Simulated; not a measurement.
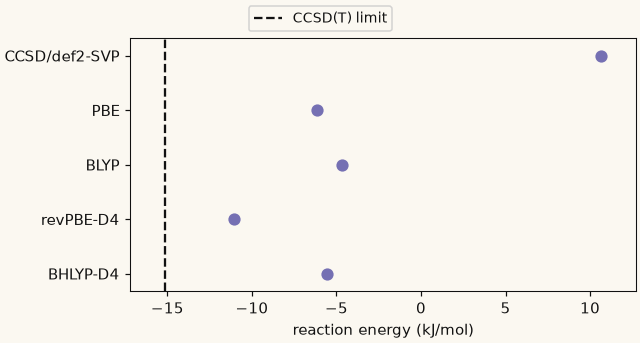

Electronic reaction energy of C₄H₄OS (Oc1ccsc1) + HCl (Cl) → C₄H₃ClS (Clc1ccsc1) + H₂O (O) (SMILES in brackets) at several levels (functionals in def2-TZVPP unless a basis is named), isolated molecules at PBE0-D4 triple-zeta geometries, minima by their frequencies, no zero-point or thermal terms. The line is frozen-core CCSD(T) at the basis limit (MP2 extrapolated from triple and quadruple zeta, plus CCSD(T) less MP2 in a smaller set). No dispersion term is added to PBE and BLYP. The distance of CCSD/def2-SVP to the limit includes basis error. The limit lies 5.6 kJ/mol from CCSD(T)/def2-TZVPP, so the line itself is uncertain by a part of that.

**What do zero-point energy and temperature add?**

Zero-point change 2.5 kJ/mol; at 298.15 K and 1 bar the CCSD(T) limit plus thermal terms gives an enthalpy of reaction of −11.6 and a free energy of −13.9 kJ/mol (harmonic PBE0-D4 modes, ideal gas).

**What range do the values span, the line included?**

From −15.1 kJ/mol (CCSD(T) limit) to 10.7 kJ/mol (CCSD/def2-SVP).
